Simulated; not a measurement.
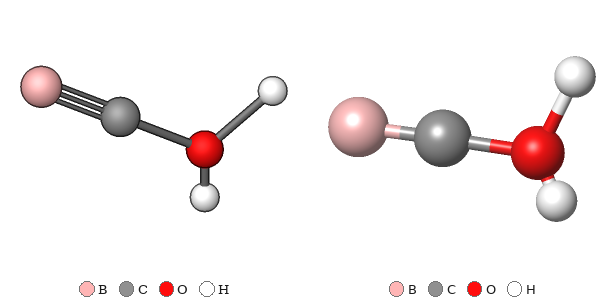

Source: calculation with the program.

Both panels show the same species.

The species has charge +1 and is a spin singlet. Geometry: atoms displaced at random (about 0.13 Å) from a stationary point of GFN2-xTB.

**Which formula does it have?**

CH₂BO⁺, 5 atoms: 1 carbon, 2 hydrogen, 1 boron and 1 oxygen.

**What is its SMILES?**

B#C[OH2+]

**How many bonds of each kind are drawn?**

2 O–H, 1 C–B, 1 C–O.

The CCSD(T)/def2-TZVPP run behind this (5 atoms in its input) took 26 s of wall time on 4 threads (processor not recorded). The program was a development build.
